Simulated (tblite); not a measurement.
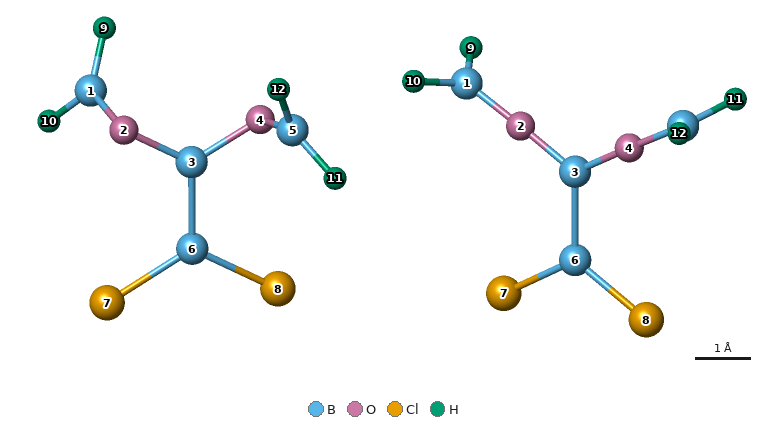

Two geometries of B$_{4}$H$_{4}$O$_{2}$Cl$_{2}$, drawn at one scale. One is the start of a relaxation, the other its converged end. Style: ball-and-stick. Shown from a free direction.

Computed with GFN2-xTB geometry optimisation, gas phase (tblite 0.8.0). 

Question: Which geometry has the lower energy?

Answer: The right one is the relaxed one. The atom that moves furthest after the best rigid fit is H11 (1.57 Å). By element the largest moves are H 1.57 Å, Cl 1.08 Å, O 0.91 Å, B 0.22 Å. Among the contacts that change: B1–O2 1.481 → 1.300 Å, O4–B5 1.447 → 1.300 Å, B3–O4 1.472 → 1.330 Å, O2–B3 1.458 → 1.330 Å. Bond angles that change, for instance: B1–O2–B3 105.6° → 177.6°, B3–O4–B5 106.9° → 178.6°, Cl7–B6–Cl8 120.3° → 116.4°. Over 120 geometry steps the energy falls by 301.8 kJ/mol.

Cost: the GFN2-xTB geometry optimisation behind this (12 atoms in its input) took 0.91 s of wall time on one thread of Arm Neoverse V1, with a peak memory of 0.18 GiB. The host was shared with other jobs.
